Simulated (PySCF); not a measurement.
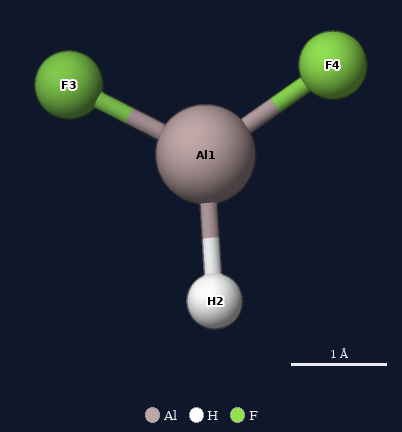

The structure (ball-and-stick view, seen on its broad side; atoms are numbered from 1 in the order of the input). Sticks mark near contacts. Bond lengths as drawn: Al–F 1.64 Å and Al–H 1.56 Å.

**Single-point calculation of AlHF2**

System: AlHF2.
Method: RKS PBE-D4/def2-TZVPP, density fitting (PySCF 2.14.0).

The geometry comes from this level: PBE0-D4/def2-TZVP.

### Input file
```python
import json, numpy as np
from pyscf import gto, scf, dft, mp, cc
EV, BOHR = 27.211386245988, 0.529177210903
mol = gto.M(atom="""
Al -0.485494 0.795188 0.297772
H -0.004378 1.276901 -1.104392
F 0.407709 1.076969 1.642536
F -1.901543 -0.011200 0.469310
""", basis="def2-tzvpp", charge=0, spin=0, max_memory=8670, verbose=0)
def mean_field(mol, dm=None):
    mf = dft.RKS(mol, xc="pbe").density_fit()
    mf.conv_tol = 1e-9; mf.grids.level = 4
    mf.kernel(dm0=dm)
    if not mf.converged: mf = mf.newton().run(mf.mo_coeff, mf.mo_occ)
    assert mf.converged
    return mf
def d4(mol):
    from pyscf.dispersion.dftd4 import DFTD4Dispersion
    real = gto.M(atom=[(mol.atom_pure_symbol(i), mol.atom_coord(i)) for i in range(4)], unit='B', charge=mol.charge, spin=None, basis='def2-svp', verbose=0)
    r = DFTD4Dispersion(real, xc="pbe", atm=True).get_dispersion(grad=True); return r["energy"], r["gradient"]
def energy_and_gradient(mol, dm=None):
    mf = mean_field(mol, dm); e, g = d4(mol)
    return mf, (mf.e_tot + e) * EV, (mf.nuc_grad_method().kernel()[:4] + g) * EV / BOHR
out = {}
mf = mean_field(mol); e = d4(mol)[0]
out.update(energy=(mf.e_tot + e) * EV, converged=True, dispersion=e * EV)
out['s2'] = mf.spin_square()[0]; out['nelec'] = mol.nelec
print(f"Total energy {out['energy']:.6f} eV, <S^2> {out['s2']:.4f}")
json.dump(out, open("out.json", "w"), default=float)
```

Command:
```bash
OMP_NUM_THREADS=4 python run.py
```

### What the program printed
```
Total energy -12044.669028 eV, <S^2> 0.0000
```

### Results in brief

```csv
quantity,value
outcome,converged
total energy,−12044.6690 eV
dispersion energy,−0.0410 eV
hardware,"4 threads of AMD EPYC, 31 GiB of memory available, shared host"
wall time,1.5 s (CPU time 4.4 s)
peak memory,0.43 GiB
```
